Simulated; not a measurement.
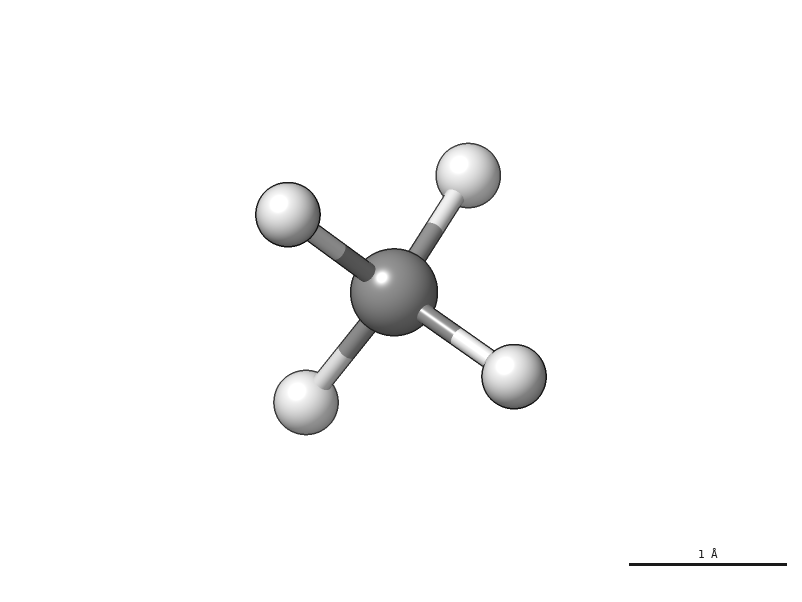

Rendered structure (ball-and-stick style). Every bond is drawn as one stick, whatever its order. Colours: carbon grey, hydrogen white.

Describe the molecule.

The molecule is CH4. The point group is Td. Coordination: 1 C tetrahedral.

More results for the same structure follow; atom numbers are the same in all pictures, views and colours differ. Computed geometry: PBE0-D4/def2-TZVP optimisation.

**Vibrations**

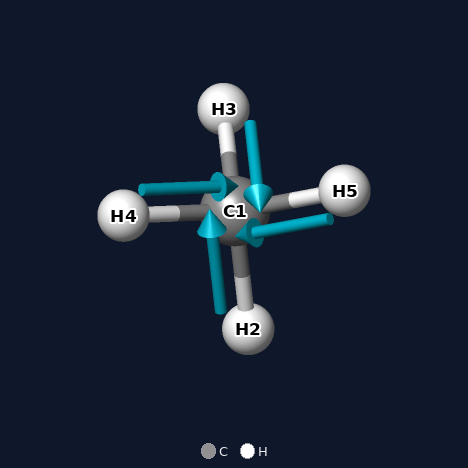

The arrows show one normal mode. Harmonic vibrations computed with RKS PBE0-D4/def2-TZVP at a stationary point of the same level.

What kind of motion is it?

Mostly in-phase stretching of 4 C–H bonds.

At what wavenumber does it lie?

3047 cm⁻¹; it is mode 6 of 9 counted from the lowest.

**Electronic properties**

Method: RKS PBE0-D4/def2-TZVPP.

Computed properties:

- HOMO energy (Kohn–Sham orbital): −10.98 eV
- LUMO energy (Kohn–Sham orbital): 1.70 eV
- HOMO–LUMO gap: 12.68 eV

**Thermal motion**

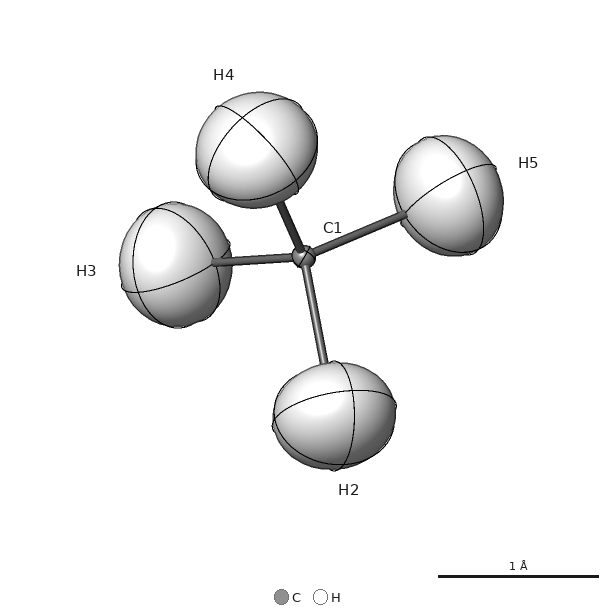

Displacement ellipsoids at the 50 % level, enlarged 3 times, from the internal vibrations of the free molecule (harmonic, no overall translation or rotation; no half-axis is drawn under 0.075 Å). Vibrations computed with RKS PBE0-D4/def2-TZVP. Temperature: 600 K.

Which atom moves most?

H2, H3, H4, H5, with U_eq = 0.0064 Å².

List U_eq and the three principal root-mean-square amplitudes for each kind of atom.

```
          atom  U_eq (Å²)   rms amplitudes (Å)
            C1    0.00022  0.015, 0.015, 0.015
H2, H3, H4, H5     0.0064  0.071, 0.084, 0.084
```

Wall time of the runs with 5 atoms in the input: PBE0-D4/def2-TZVPP, 0.76 s; PBE0-D4/def2-TZVP relaxation, 3.3 s; PBE0-D4/def2-TZVP vibrational analysis, 15 s. They ran on 4 threads of AMD EPYC. Launch command: `dft run in.yaml --threads 4 --pin off --events-out ev --progress --plain --max-ram 9574MiB`. This isn't a like-for-like benchmark. The hosts were shared with other jobs. The program was a development build.
